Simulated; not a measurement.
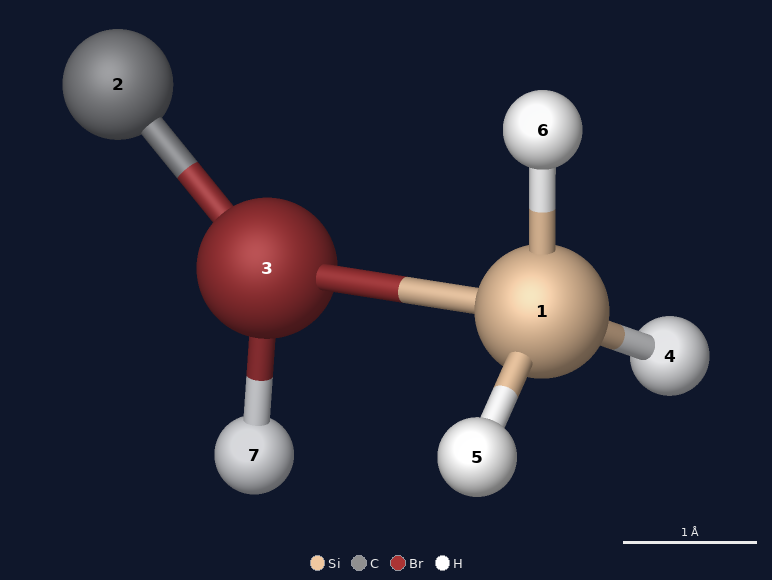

Numbered structure. State: charge +1, singlet. The geometry was computed by an optimisation with PBE0-D4/def2-TZVP. No frequency run is at hand to confirm it as a minimum.

Which atoms are bonded, and how long are the bonds?

```tsv
bond	length (Å)
Si1–Br3	2.543
Si1–H4	1.474
Si1–H5	1.474
Si1–H6	1.472
C2–Br3	1.808
Br3–H7	1.545
```

Timing: the PBE0-D4/def2-TZVP run behind this (7 atoms in its input) took 23 s of wall time on 2 threads of Arm Neoverse V2. The host was shared with other jobs. The program was a development build.
